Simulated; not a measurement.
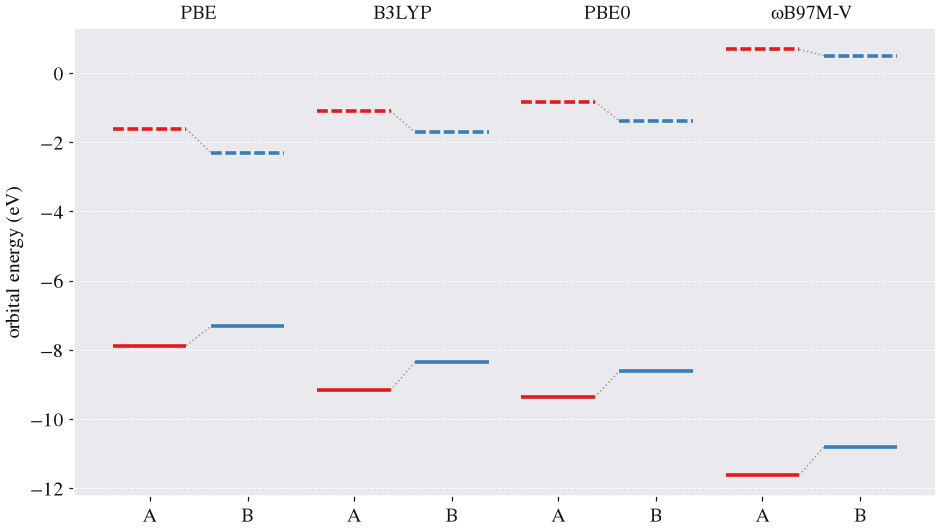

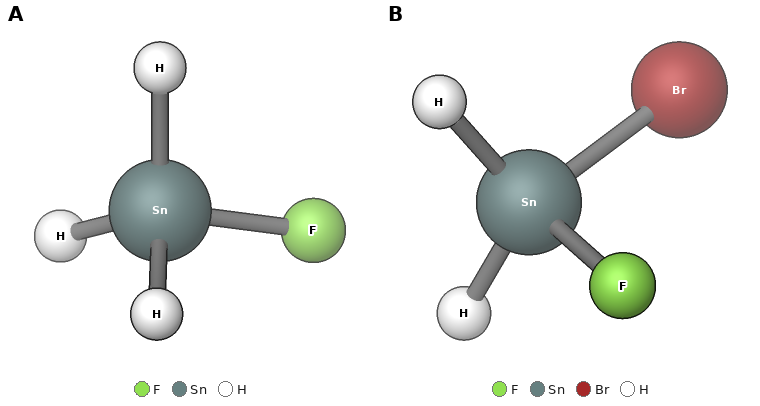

One change: A, SnH₃F (SMILES [F][SnH3]), becomes B, SnH₂BrF (SMILES [F][SnH2][Br]). H on Sn is replaced by Br. HOMO (solid) and LUMO (dashed) computed in def2-TZVPP at PBE0-D4/def2-TZVP geometries, both minima by their frequencies, gas phase. Empty levels above zero depend strongly on the basis.

**What does the change do to HOMO and LUMO?**

PBE: the HOMO rises by 0.56 eV, the LUMO falls by 0.68 eV, and the separation goes from 6.26 to 5.02 eV. B3LYP: the HOMO rises by 0.82 eV, the LUMO falls by 0.61 eV, and the separation goes from 8.06 to 6.64 eV. PBE0: the HOMO rises by 0.76 eV, the LUMO falls by 0.56 eV, and the separation goes from 8.54 to 7.23 eV. ωB97M-V: the HOMO rises by 0.81 eV, the LUMO falls by 0.18 eV, and the separation goes from 12.31 to 11.32 eV.

**Do the functionals agree on the effect?**

They agree on the direction for both levels; the HOMO shift lies between 0.56 and 0.82 eV and the LUMO shift between −0.68 and −0.18 eV, while the separations themselves differ by up to 6.3 eV between functionals.

Known limits of this run: core potentials past krypton; spin-orbit coupling is left out, and with Sn it can shift these values.
